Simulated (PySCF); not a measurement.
C₅H₆ClNO (SMILES C=CNC(=O)/C=C/Cl)

The calculation's input:

```
{"job": {"kind": "nmr", "xc": "PBE0", "basis": "pcSseg-1", "pop": false}, "charge": 0, "multiplicity": 1}
C     -2.784763    -0.026578     0.466603
C     -1.845874     0.799015     0.050334
N     -0.621011     0.346376    -0.507858
C      0.487608     0.133284     0.247948
O      0.512239     0.300163     1.449069
C      1.661411    -0.323654    -0.540408
C      2.808617    -0.568601     0.080802
Cl     4.221995    -1.097110    -0.711859
H     -2.666610    -1.094843     0.398846
H     -3.700003     0.338318     0.896409
H     -1.944557     1.875713     0.133295
H     -0.584304     0.205906    -1.505758
H      1.552577    -0.447444    -1.607354
H      2.902675    -0.440546     1.149929
```

Command:

```sh
OMP_NUM_THREADS=1 python ens_run.py task.json out
```

Geometry: GFN2-xTB.

Theory: PySCF 2.14.0, PBE0/pcSseg-1, SCF density, gas phase, non-relativistic.

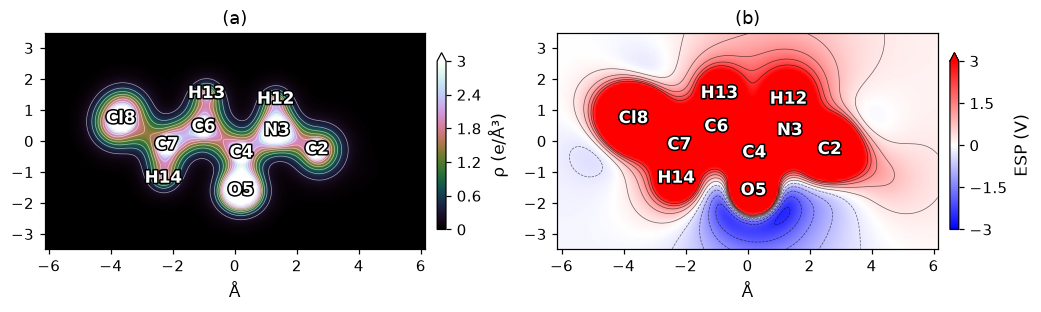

Figure 1. (a) electron density; (b) electrostatic potential on the plane of atoms C2, N3 and H12.

**Describe what can be read from this map.**

The plane passes through C, N, O, Cl and H nuclei. C–O (1.21 Å): ρ is about 3.2 e/Å³ halfway. C–C (1.33 Å): ρ is about 2.3 e/Å³ halfway. C–N (1.36 Å): ρ at the midpoint is about 2.3 e/Å³. C–Cl (1.70 Å): the density is about 1.5 e/Å³ at the midpoint. N–H (1.01 Å): ρ at the midpoint is about 2.9 e/Å³. In this plane, outside the dense part of the molecule, the potential is most negative (−2.6 V) near O5.

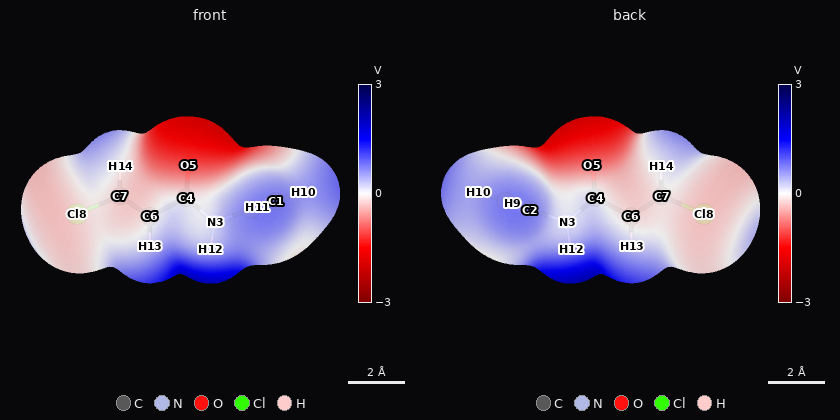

Figure 2. The molecular electrostatic potential painted on the density surface at 0.001 e/bohr³, seen from the front and from behind; red is negative and blue positive.

**Where is the surface potential most negative and most positive?**

The most negative region (about −1.8 V) lies over O5, the most positive (about +2.0 V) over H12. Cl8 shows a σ-hole: about +0.4 V at the tip opposite its bond, against about −0.3 V on its flanks. O5 is a likely acceptor of a hydrogen bond.

**What dipole moment does the calculation give?**

Its dipole moment is 3.45 D.

Time and hardware: the PBE0/pcSseg-1 NMR shielding run behind this (14 atoms in its input) took 37 s of wall time on one thread of Intel Xeon Platinum 8488C, with a peak memory of 0.89 GiB. The host was shared with other jobs.
